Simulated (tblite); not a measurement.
**Geometry relaxation, with input and output: CH₄GeO**

- system: CH₄GeO
- method: GFN2-xTB geometry optimisation, gas phase (tblite 0.8.0)

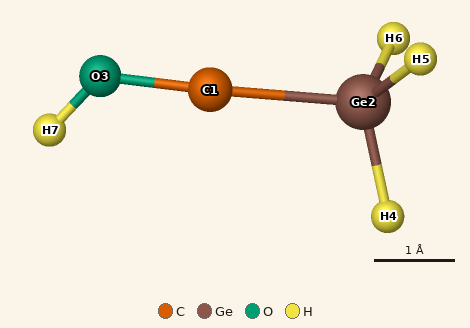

Fig. 1: The starting structure (ball-and-stick view, seen at a tilt; atoms are numbered from 1 in the order of the input). Sticks mark near contacts. Bond lengths as drawn: C–Ge 1.96 Å, C–O 1.40 Å, Ge–H 1.49 to 1.52 Å and H–O 0.98 Å.

### Input
```
{"job": {"kind": "relax", "xc": "GFN2-xTB", "basis": "xTB"}, "charge": 0, "multiplicity": 1}
C     -0.791029    -0.546092     0.501342
Ge     1.116833    -0.480947     0.072037
O     -2.112255    -0.842235     0.840883
H      1.837338    -0.041532     1.296902
H      1.327201     0.515729    -1.052607
H      1.576461    -1.856757    -0.363006
H     -2.447269    -0.937959     1.757164
```

The first line tells a small driver script what to run in tblite; the rest is the geometry in Å.

Hardware: 1 CPU thread, shared host.

Run as:
```bash
OMP_NUM_THREADS=1 python <driver script> task.json out
```

### Output
```
step      E/eV     max force
  0    -271.57438    3.742
  1    -271.83727    1.760
  2    -271.95811    1.880
  3    -272.04503    0.858
  4    -272.09645    0.970
  5    -272.22145    2.144
  6    -272.36000    2.807
  7    -272.51411    2.801
  8    -272.64758    2.067
  9    -272.83641    1.235
 10    -272.94537    1.067
 11    -273.00066    0.433
 12    -273.00881    0.356
 13    -273.02112    0.439
 14    -273.03189    0.448
 15    -273.04959    0.481
 16    -273.06776    0.413
 17    -273.08042    0.316
 18    -273.08975    0.365
 19    -273.10389    0.380
 20    -273.11889    0.368
 21    -273.12854    0.326
 22    -273.13621    0.277
 23    -273.14323    0.274
 24    -273.15101    0.364
 25    -273.16136    0.390
 26    -273.17075    0.322
 27    -273.17514    0.195
 28    -273.17721    0.170
 29    -273.17886    0.187
 30    -273.18025    0.124
 31    -273.18143    0.081
 32    -273.18208    0.076
 33    -273.18274    0.088
 34    -273.18354    0.097
 35    -273.18442    0.107
 36    -273.18499    0.060
 37    -273.18523    0.042
 38    -273.18534    0.040
 39    -273.18545    0.037
 40    -273.18568    0.053
 41    -273.18598    0.063
 42    -273.18629    0.060
 43    -273.18647    0.031
 44    -273.18652    0.012
 45    -273.18653    0.012
 46    -273.18654    0.011
 47    -273.18655    0.015
 48    -273.18657    0.016
 49    -273.18660    0.016
 50    -273.18662    0.017
 51    -273.18665    0.017
 52    -273.18671    0.030
 53    -273.18682    0.045
 54    -273.18699    0.051
 55    -273.18713    0.036
 56    -273.18718    0.012
 57    -273.18719    0.002
```

### Trajectory as extended XYZ (Å, eV, eV/Å), 30 frames, from step=0 to step=57
```
7
Properties=species:S:1:pos:R:3:forces:R:3 step=0 energy=-271.57438
C    -0.7910   -0.5461    0.5013   -2.3300  -1.2570   0.5040
Ge    1.1168   -0.4809    0.0720   -1.7990  -0.0400   0.2780
O    -2.1123   -0.8422    0.8409    3.1840   0.9840  -1.7020
H     1.8373   -0.0415    1.2969    0.4460   0.1290   0.1830
H     1.3272    0.5157   -1.0526   -0.0590  -0.1560   0.2530
H     1.5765   -1.8568   -0.3630   -0.3130   0.2750   0.1660
H    -2.4473   -0.9380    1.7572    0.8710   0.0660   0.3180
7
Properties=species:S:1:pos:R:3:forces:R:3 step=2 energy=-271.95811
C    -0.8331   -0.5867    0.5028    1.6100  -0.2870  -0.9280
Ge    1.0457   -0.4823    0.0888   -0.8790  -0.0170   0.5090
O    -2.0350   -0.8126    0.7937   -1.0810   0.0860  -0.0830
H     1.8538   -0.0371    1.3013    0.1950   0.0360  -0.0970
H     1.3234    0.5092   -1.0417   -0.2180  -0.1980   0.3450
H     1.5623   -1.8449   -0.3559   -0.4410   0.3410   0.2040
H    -2.4098   -0.9353    1.7637    0.8150   0.0390   0.0510
7
Properties=species:S:1:pos:R:3:forces:R:3 step=4 energy=-272.09645
C    -0.8116   -0.6251    0.4659   -0.5160  -0.2310  -0.6540
Ge    0.9867   -0.4827    0.1173    0.9530   0.0850   0.1590
O    -2.0287   -0.7913    0.7687   -0.3080  -0.0250   0.4810
H     1.8696   -0.0337    1.2982   -0.0120  -0.0150  -0.1340
H     1.3098    0.4959   -1.0184   -0.3010  -0.1740   0.3580
H     1.5325   -1.8220   -0.3418   -0.4460   0.2480   0.1970
H    -2.3510   -0.9310    1.7627    0.6300   0.1120  -0.4070
7
Properties=species:S:1:pos:R:3:forces:R:3 step=6 energy=-272.36000
C    -0.8309   -0.7276    0.3033   -2.5050   0.3660  -1.2130
Ge    0.9702   -0.4711    0.2011    0.7650   0.4070   0.5910
O    -2.0447   -0.7547    0.7672    1.6050  -0.6020  -0.3360
H     1.9037   -0.0276    1.2793    0.3190   0.0770   0.4270
H     1.2453    0.4497   -0.9292   -0.2910   0.2230  -0.0520
H     1.4211   -1.7513   -0.2912    0.2040  -0.8160  -0.1910
H    -2.1575   -0.9071    1.7222   -0.0970   0.3450   0.7730
7
Properties=species:S:1:pos:R:3:forces:R:3 step=8 energy=-272.64758
C    -0.9168   -0.8390    0.0476   -1.6550   1.0090   0.1720
Ge    0.9435   -0.4404    0.3384   -1.0750  -0.0300   0.1320
O    -2.0195   -0.7376    0.7452    1.6550  -1.1350  -0.4920
H     1.9653   -0.0151    1.2766    0.5620   0.1810   0.9320
H     1.1525    0.4023   -0.8217   -0.0690   0.6030  -0.6050
H     1.2907   -1.6997   -0.2371    0.7490  -1.2850  -0.3930
H    -1.9084   -0.8603    1.7036   -0.1660   0.6580   0.2540
7
Properties=species:S:1:pos:R:3:forces:R:3 step=10 energy=-272.94537
C    -0.9699   -0.7699    0.0376    0.6640   0.4710  -0.6890
Ge    0.9409   -0.4437    0.3275   -0.4320  -0.3270  -0.4650
O    -1.9884   -0.8052    0.7555   -0.6590  -0.5860   0.1170
H     1.9807   -0.0102    1.3188    0.0490  -0.0540   0.3320
H     1.1543    0.4345   -0.8559    0.0030   0.1660  -0.0160
H     1.3375   -1.7637   -0.2584    0.2340  -0.0480   0.1210
H    -1.9478   -0.8315    1.7276    0.1400   0.3790   0.6000
7
Properties=species:S:1:pos:R:3:forces:R:3 step=12 energy=-273.00881
C    -0.9863   -0.7257    0.0151    0.0290  -0.0250   0.0620
Ge    0.9379   -0.4554    0.3008   -0.0860  -0.0270  -0.2500
O    -1.9907   -0.8540    0.7662   -0.0300  -0.0760   0.0450
H     1.9832   -0.0129    1.3465   -0.3010  -0.1870  -0.0290
H     1.1559    0.4538   -0.8695    0.0770   0.0490   0.0650
H     1.3655   -1.7903   -0.2613    0.0570   0.1380   0.1480
H    -1.9583   -0.8054    1.7548    0.2550   0.1270  -0.0400
7
Properties=species:S:1:pos:R:3:forces:R:3 step=14 energy=-273.03189
C    -0.9905   -0.7281    0.0000   -0.3640  -0.1690   0.1570
Ge    0.9171   -0.4598    0.2789    0.1480   0.1990   0.1670
O    -1.9887   -0.8696    0.7675    0.3240   0.1140   0.1910
H     1.9570   -0.0319    1.3505   -0.4030  -0.1740  -0.0850
H     1.1588    0.4607   -0.8593    0.0950   0.1370  -0.1180
H     1.3694   -1.7782   -0.2427    0.0880  -0.1270  -0.0220
H    -1.9158   -0.7828    1.7579    0.1120   0.0210  -0.2900
7
Properties=species:S:1:pos:R:3:forces:R:3 step=16 energy=-273.06776
C    -1.0092   -0.7437   -0.0239   -0.3250  -0.2370  -0.0500
Ge    0.8878   -0.4524    0.2525    0.1710   0.1440   0.1810
O    -1.9739   -0.8908    0.7842    0.2930   0.2470   0.1530
H     1.8757   -0.0803    1.3528   -0.2470   0.0170   0.1290
H     1.1729    0.4852   -0.8514    0.1080   0.1370  -0.2030
H     1.3847   -1.7676   -0.2117    0.0540  -0.2220  -0.1700
H    -1.8307   -0.7403    1.7502   -0.0540  -0.0860  -0.0390
7
Properties=species:S:1:pos:R:3:forces:R:3 step=18 energy=-273.08975
C    -1.0313   -0.7609   -0.0439    0.0170  -0.1750  -0.1570
Ge    0.8755   -0.4429    0.2344    0.0460  -0.1070  -0.2120
O    -1.9561   -0.8976    0.8054   -0.0450   0.1880  -0.0060
H     1.8029   -0.1128    1.3677   -0.0660   0.1630   0.3200
H     1.1917    0.5123   -0.8601    0.0910  -0.0170  -0.0510
H     1.4034   -1.7745   -0.2012   -0.0430   0.0160  -0.1570
H    -1.7788   -0.7136    1.7504    0.0010  -0.0690   0.2640
7
Properties=species:S:1:pos:R:3:forces:R:3 step=20 energy=-273.11889
C    -1.0618   -0.8029   -0.0736    0.1690   0.0150  -0.0080
Ge    0.8635   -0.4389    0.1818    0.0610  -0.2690  -0.2430
O    -1.9310   -0.8864    0.8403   -0.1950   0.0300  -0.1010
H     1.6755   -0.1474    1.4215   -0.1090   0.2090   0.1420
H     1.2358    0.5544   -0.8844    0.0380  -0.2280   0.1690
H     1.4342   -1.7859   -0.2057   -0.0750   0.2410  -0.1630
H    -1.7089   -0.6825    1.7728    0.1110   0.0020   0.2040
7
Properties=species:S:1:pos:R:3:forces:R:3 step=22 energy=-273.13621
C    -1.0667   -0.8332   -0.0797    0.0360   0.1840   0.0580
Ge    0.8641   -0.4491    0.1502   -0.0280  -0.1310   0.0860
O    -1.9242   -0.8642    0.8523    0.0220  -0.0960   0.0420
H     1.6026   -0.1492    1.4522   -0.1640   0.1480  -0.0820
H     1.2629    0.5595   -0.8893    0.0060  -0.2200   0.1680
H     1.4428   -1.7776   -0.2230    0.0730   0.0590  -0.1970
H    -1.6742   -0.6760    1.7900    0.0550   0.0560  -0.0740
7
Properties=species:S:1:pos:R:3:forces:R:3 step=24 energy=-273.15101
C    -1.0642   -0.8323   -0.0809   -0.2080   0.1180   0.1760
Ge    0.8651   -0.4686    0.1432   -0.1400   0.0980   0.3210
O    -1.9230   -0.8591    0.8572    0.3270  -0.0060   0.0890
H     1.5630   -0.1299    1.4620   -0.1500   0.0430  -0.1460
H     1.2740    0.5375   -0.8747    0.0190  -0.0540   0.0210
H     1.4491   -1.7660   -0.2520    0.1920  -0.2010  -0.1800
H    -1.6566   -0.6713    1.7980   -0.0380   0.0020  -0.2810
7
Properties=species:S:1:pos:R:3:forces:R:3 step=26 energy=-273.17075
C    -1.0798   -0.8312   -0.0919   -0.2590  -0.0370   0.1880
Ge    0.8490   -0.4907    0.1338   -0.0090   0.0550   0.1490
O    -1.9004   -0.8597    0.8811    0.2150   0.1080  -0.0280
H     1.4530   -0.1172    1.4811   -0.0480  -0.0450  -0.0940
H     1.3034    0.5177   -0.8559    0.0020   0.0650  -0.0310
H     1.4824   -1.7626   -0.2991    0.1000  -0.0870   0.0040
H    -1.6004   -0.6461    1.8035   -0.0020  -0.0580  -0.1890
7
Properties=species:S:1:pos:R:3:forces:R:3 step=28 energy=-273.17721
C    -1.1005   -0.8509   -0.1033   -0.1440  -0.0010   0.0900
Ge    0.8322   -0.4934    0.1176    0.1130  -0.0540  -0.0930
O    -1.8797   -0.8535    0.9002    0.0450   0.0530  -0.0130
H     1.3603   -0.1359    1.4951    0.0020  -0.0120  -0.0410
H     1.3276    0.5283   -0.8522   -0.0480  -0.0100   0.0750
H     1.5070   -1.7609   -0.3064    0.0180   0.0570   0.0710
H    -1.5397   -0.6235    1.8017    0.0150  -0.0330  -0.0880
7
Properties=species:S:1:pos:R:3:forces:R:3 step=30 energy=-273.18025
C    -1.1222   -0.8707   -0.1133   -0.0700   0.0330   0.0190
Ge    0.8201   -0.4971    0.0945    0.0530  -0.0800  -0.0790
O    -1.8634   -0.8468    0.9169    0.0510   0.0290   0.0070
H     1.2767   -0.1597    1.5033    0.0110   0.0200  -0.0430
H     1.3453    0.5406   -0.8434   -0.0520  -0.0180   0.0860
H     1.5289   -1.7535   -0.3006    0.0260   0.0350   0.0430
H    -1.4781   -0.6025    1.7954   -0.0200  -0.0190  -0.0330
7
Properties=species:S:1:pos:R:3:forces:R:3 step=32 energy=-273.18208
C    -1.1368   -0.8752   -0.1193    0.0110   0.0060  -0.0440
Ge    0.8142   -0.5059    0.0812   -0.0450  -0.0400  -0.0020
O    -1.8538   -0.8434    0.9258   -0.0050   0.0450  -0.0060
H     1.2339   -0.1690    1.5021    0.0080   0.0180  -0.0340
H     1.3497    0.5431   -0.8296   -0.0210   0.0350   0.0240
H     1.5446   -1.7476   -0.2964    0.0610  -0.0460   0.0100
H    -1.4444   -0.5918    1.7889   -0.0080  -0.0190   0.0520
7
Properties=species:S:1:pos:R:3:forces:R:3 step=34 energy=-273.18354
C    -1.1489   -0.8744   -0.1255    0.0420  -0.0180  -0.0110
Ge    0.8084   -0.5185    0.0708   -0.0330   0.0130   0.0460
O    -1.8473   -0.8369    0.9315   -0.0690   0.0530  -0.0430
H     1.2081   -0.1713    1.4974   -0.0110  -0.0060  -0.0380
H     1.3488    0.5467   -0.8161   -0.0110   0.0400  -0.0180
H     1.5629   -1.7481   -0.2934    0.0570  -0.0600  -0.0060
H    -1.4247   -0.5873    1.7880    0.0260  -0.0220   0.0700
7
Properties=species:S:1:pos:R:3:forces:R:3 step=36 energy=-273.18499
C    -1.1546   -0.8734   -0.1275    0.0260   0.0030   0.0110
Ge    0.8064   -0.5302    0.0648    0.0240   0.0170   0.0350
O    -1.8485   -0.8232    0.9318   -0.0540   0.0190  -0.0180
H     1.1998   -0.1694    1.4884   -0.0170  -0.0230   0.0000
H     1.3434    0.5522   -0.8069   -0.0250  -0.0020  -0.0330
H     1.5808   -1.7538   -0.2904    0.0250  -0.0080  -0.0090
H    -1.4200   -0.5920    1.7926    0.0220  -0.0060   0.0130
7
Properties=species:S:1:pos:R:3:forces:R:3 step=38 energy=-273.18534
C    -1.1497   -0.8712   -0.1243   -0.0010   0.0180   0.0050
Ge    0.8108   -0.5292    0.0691    0.0110  -0.0120   0.0040
O    -1.8543   -0.8202    0.9285    0.0090   0.0050   0.0020
H     1.2127   -0.1664    1.4868   -0.0010  -0.0170   0.0270
H     1.3394    0.5516   -0.8112   -0.0310  -0.0170  -0.0190
H     1.5799   -1.7566   -0.2918    0.0130   0.0200   0.0000
H    -1.4316   -0.5978    1.7955   -0.0010   0.0020  -0.0180
7
Properties=species:S:1:pos:R:3:forces:R:3 step=40 energy=-273.18568
C    -1.1465   -0.8665   -0.1226   -0.0040   0.0080   0.0080
Ge    0.8153   -0.5294    0.0739   -0.0340  -0.0170  -0.0160
O    -1.8583   -0.8191    0.9262    0.0500   0.0170  -0.0070
H     1.2219   -0.1663    1.4888    0.0120  -0.0100   0.0310
H     1.3328    0.5488   -0.8163   -0.0250  -0.0150  -0.0050
H     1.5812   -1.7567   -0.2933    0.0130   0.0190   0.0060
H    -1.4391   -0.6007    1.7960   -0.0130  -0.0030  -0.0170
7
Properties=species:S:1:pos:R:3:forces:R:3 step=42 energy=-273.18629
C    -1.1470   -0.8587   -0.1238    0.0130  -0.0120   0.0070
Ge    0.8176   -0.5369    0.0773   -0.0580   0.0050  -0.0170
O    -1.8600   -0.8099    0.9241    0.0430   0.0210  -0.0130
H     1.2234   -0.1707    1.4925    0.0120  -0.0060   0.0130
H     1.3162    0.5445   -0.8197   -0.0070  -0.0070   0.0080
H     1.5954   -1.7545   -0.2927    0.0100   0.0020   0.0010
H    -1.4384   -0.6036    1.7950   -0.0130  -0.0020   0.0000
7
Properties=species:S:1:pos:R:3:forces:R:3 step=44 energy=-273.18652
C    -1.1486   -0.8586   -0.1258    0.0080  -0.0090  -0.0010
Ge    0.8143   -0.5411    0.0758   -0.0040   0.0040   0.0000
O    -1.8576   -0.8034    0.9240    0.0020   0.0020  -0.0020
H     1.2172   -0.1748    1.4939   -0.0010  -0.0060  -0.0040
H     1.3098    0.5436   -0.8184   -0.0030   0.0000   0.0050
H     1.6039   -1.7523   -0.2909    0.0030   0.0000  -0.0040
H    -1.4317   -0.6032    1.7940   -0.0060   0.0090   0.0060
7
Properties=species:S:1:pos:R:3:forces:R:3 step=46 energy=-273.18654
C    -1.1481   -0.8599   -0.1257   -0.0010  -0.0050  -0.0010
Ge    0.8137   -0.5405    0.0754    0.0100  -0.0040   0.0020
O    -1.8571   -0.8034    0.9241    0.0000  -0.0030   0.0010
H     1.2164   -0.1755    1.4938   -0.0010  -0.0040  -0.0030
H     1.3106    0.5439   -0.8182   -0.0040   0.0020   0.0030
H     1.6034   -1.7520   -0.2909    0.0010   0.0030  -0.0040
H    -1.4316   -0.6024    1.7943   -0.0050   0.0100   0.0010
7
Properties=species:S:1:pos:R:3:forces:R:3 step=48 energy=-273.18657
C    -1.1471   -0.8619   -0.1253   -0.0090  -0.0030   0.0030
Ge    0.8139   -0.5403    0.0749    0.0110  -0.0120   0.0010
O    -1.8563   -0.8034    0.9242   -0.0020  -0.0040   0.0040
H     1.2145   -0.1776    1.4937    0.0040   0.0010   0.0040
H     1.3103    0.5444   -0.8180   -0.0020   0.0060   0.0020
H     1.6042   -1.7513   -0.2918    0.0010   0.0030  -0.0050
H    -1.4323   -0.5998    1.7949   -0.0020   0.0090  -0.0090
7
Properties=species:S:1:pos:R:3:forces:R:3 step=50 energy=-273.18662
C    -1.1470   -0.8639   -0.1251   -0.0040  -0.0070   0.0080
Ge    0.8147   -0.5425    0.0743   -0.0060  -0.0080  -0.0020
O    -1.8554   -0.8020    0.9246   -0.0090   0.0010   0.0020
H     1.2109   -0.1809    1.4939    0.0100   0.0050   0.0110
H     1.3077    0.5452   -0.8167    0.0010   0.0080   0.0030
H     1.6086   -1.7501   -0.2936    0.0040  -0.0040  -0.0070
H    -1.4322   -0.5955    1.7953    0.0050   0.0050  -0.0160
7
Properties=species:S:1:pos:R:3:forces:R:3 step=52 energy=-273.18671
C    -1.1475   -0.8682   -0.1249    0.0120  -0.0130   0.0100
Ge    0.8156   -0.5474    0.0742   -0.0270   0.0120  -0.0060
O    -1.8551   -0.7994    0.9248   -0.0190   0.0060  -0.0010
H     1.2082   -0.1852    1.4945    0.0120   0.0040   0.0130
H     1.3022    0.5469   -0.8131    0.0030   0.0030   0.0050
H     1.6158   -1.7486   -0.2971    0.0090  -0.0140  -0.0090
H    -1.4318   -0.5881    1.7942    0.0110   0.0010  -0.0120
7
Properties=species:S:1:pos:R:3:forces:R:3 step=54 energy=-273.18699
C    -1.1453   -0.8858   -0.1218    0.0240  -0.0130   0.0110
Ge    0.8175   -0.5576    0.0770   -0.0350   0.0350  -0.0130
O    -1.8572   -0.7939    0.9232   -0.0210   0.0090  -0.0060
H     1.2128   -0.1958    1.4972    0.0080  -0.0010   0.0100
H     1.2865    0.5523   -0.8023    0.0010  -0.0090   0.0080
H     1.6298   -1.7447   -0.3097    0.0110  -0.0180  -0.0070
H    -1.4368   -0.5643    1.7891    0.0120  -0.0030  -0.0030
7
Properties=species:S:1:pos:R:3:forces:R:3 step=56 energy=-273.18718
C    -1.1394   -0.9005   -0.1170    0.0070  -0.0020  -0.0020
Ge    0.8188   -0.5597    0.0819   -0.0050   0.0110  -0.0030
O    -1.8612   -0.7931    0.9198   -0.0070   0.0020   0.0010
H     1.2287   -0.2010    1.4993    0.0000  -0.0010   0.0000
H     1.2765    0.5554   -0.7961    0.0000  -0.0040   0.0020
H     1.6318   -1.7426   -0.3197    0.0030  -0.0040  -0.0010
H    -1.4479   -0.5482    1.7845    0.0020  -0.0010   0.0030
7
Properties=species:S:1:pos:R:3:forces:R:3 step=57 energy=-273.18719
C    -1.1390   -0.9002   -0.1169    0.0010   0.0000  -0.0020
Ge    0.8187   -0.5586    0.0819   -0.0010   0.0020   0.0000
O    -1.8614   -0.7935    0.9198   -0.0020   0.0000   0.0000
H     1.2293   -0.2005    1.4992    0.0000  -0.0010  -0.0010
H     1.2774    0.5552   -0.7968    0.0000  -0.0010   0.0000
H     1.6306   -1.7429   -0.3193    0.0010  -0.0010   0.0000
H    -1.4484   -0.5492    1.7848    0.0000   0.0000   0.0020
```

### Key numbers

```json
{"quantity": "outcome", "value": "converged"}
{"quantity": "total energy", "value": "−273.1872 eV"}
{"quantity": "wall time", "value": "0.91 s"}
{"quantity": "peak memory", "value": "0.18 GiB"}
```

Hardware: one thread of Arm Neoverse N1. The machine was shared with other jobs.
